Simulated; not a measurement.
**Atomic calculation, with input and output: Og**

- system: a free Og atom in the configuration [Rn] 5f14 6d9.5 7s2 7p6 7d0.5.
- method: non-relativistic Kohn-Sham, BP86, spin-unpolarised, spherical densities, point nucleus (the in-house radial solver)

**The input**
```
Z 118
configuration [Rn] 5f14 6d9.5 7s2 7p6 7d0.5
relativity non-relativistic
functional b88,p86
spin unpolarised
nucleus point
```

Energies in input and log are in hartree, lengths in bohr.

Hardware: 1 thread of Intel Xeon, 108 GiB of memory available, shared host.

Launched within a batch (the task file carries these settings):
```bash
python <driver script> task.json out
```

**The program's output**
```
1s      1   2.0000       -6190.63045849
2s      1   2.0000       -1130.46429739
2p      1   6.0000       -1102.47143376
3s      1   2.0000        -311.04538208
3p      1   6.0000        -296.58483716
3d      1  10.0000        -269.51724619
4s      1   2.0000         -91.35779630
4p      1   6.0000         -84.11674953
4d      1  10.0000         -70.47287136
4f      1  14.0000         -51.19878738
5s      1   2.0000         -24.38469662
5p      1   6.0000         -21.11239469
5d      1  10.0000         -15.10937620
5f      1  14.0000          -7.24092425
6s      1   2.0000          -5.03019534
6p      1   6.0000          -3.82566228
6d      1   9.5000          -1.80957748
7s      1   2.0000          -0.63565149
7p      1   6.0000          -0.34365392
7d      1   0.5000          -0.01535327
Etot -46332.28406721843
Ekin 46324.98668081205
Encl -109595.48671918423
Eh 17592.58225038318
Exc -654.3662792294266
err 7.548567682641105e-09
it 16
```

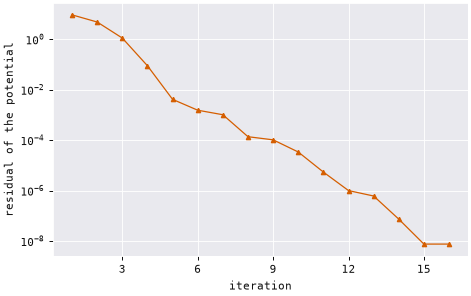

*Convergence: residual of the potential against the iteration.*

The residual falls almost steadily, with no more than small rises or pauses. It goes from 9.3 to 7.5×10⁻⁹ in 16 steps.

**Slater integrals of the outer shells (hartree)**

```csv
integral,value
"F0(7d,7d)",0.1247
"F2(7d,7d)",0.0551
"F4(7d,7d)",0.0339
"F0(7d,7p)",0.1737
"F2(7d,7p)",0.0604
"G1(7d,7p)",0.0573
"G3(7d,7p)",0.0352
"F0(7d,7s)",0.1770
```

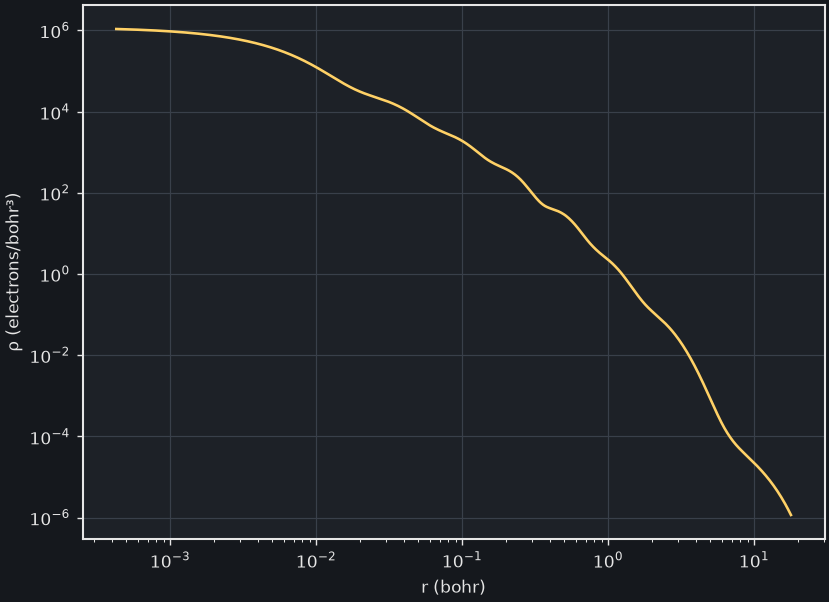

*The electron density ρ(r) on a logarithmic scale.*

The density falls from 1.1×10⁶ electrons/bohr³ at the inner end (r = 0.00043 bohr) to 0.001 at r = 4.89 bohr, a common measure of the size of an atom or ion. The highest occupied orbital, 7d (⟨r⟩ = 7.55 bohr, −0.418 eV), is also the most diffuse and sets the fall-off far out: over the last part drawn ln ρ falls by 0.39 per bohr, against 2√(−2ε) = 0.35 for the pure exponential. At the nucleus d ln ρ/dr is −240 per bohr, near the cusp value −2Z = −236. The steps in the slope mark the shells; the radial density has its minima at 0.016, 0.062, 0.16 and 0.37 bohr.

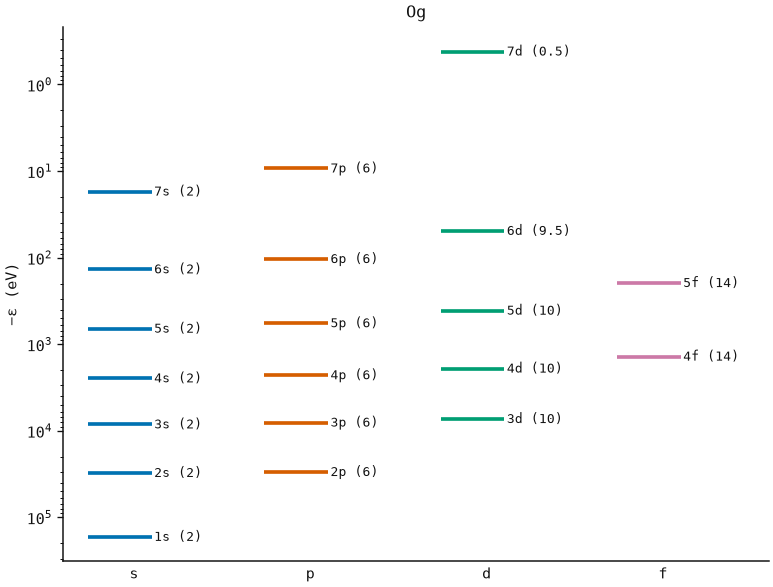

*All occupied levels, on a logarithmic scale of binding energy, are drawn by angular momentum (occupations in brackets).*

The highest occupied level is 7d at −0.418 eV. The highest 6 occupied levels, from the top down, are 7d (−0.418 eV), 7p (−9.35 eV), 7s (−17.3 eV), 6d (−49.2 eV), 6p (−104.1 eV), 6s (−136.9 eV). The open 6d shell lies under a filled one.

**Key numbers**

```tsv
quantity	value
outcome	converged
total energy	−46332.2841 hartree
kinetic energy	46324.9867 hartree
electron–nucleus energy	−109595.4867 hartree
Hartree energy	17592.5823 hartree
exchange–correlation energy	−654.366279 hartree
radius at density 0.001 e/bohr³	4.89 bohr
SCF iterations	16
```

**Notes**

Relativity is left out, which matters for an atom this heavy.

Cost: the run behind this took 0.22 s (wall time) on one thread of Intel Xeon Platinum 8488C. The machine was shared with other jobs.
